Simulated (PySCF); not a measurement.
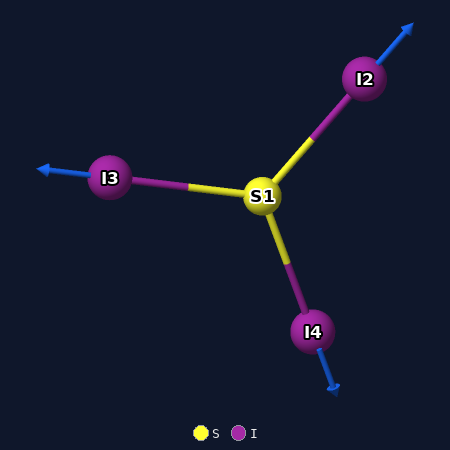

The arrows show one normal mode. The species has charge −1 and is a spin singlet. Harmonic vibrations computed with RKS-based B3LYP, S def2-SVPD, I def2-SVPD with ECP28; scalar-relativistic core potentials; density fitting (PySCF 2.14.0) at a stationary point of the same level.

Q: Describe the motion.

A: Mostly in-phase stretching of 3 I–S bonds.

Q: At what wavenumber does it lie?

A: 121 cm⁻¹, symmetry a1' in D3h, infrared intensity 0.0 km/mol; it is mode 3 of 6 counted from the lowest.

The run warned: a mode under 25 cm-1 is near the numerical noise.

Its softest mode lies under 30 cm⁻¹, so another, bent or twisted shape can't be ruled out.

The PySCF run behind this (4 atoms in its input) needed 49 s on 8 threads (processor not recorded).
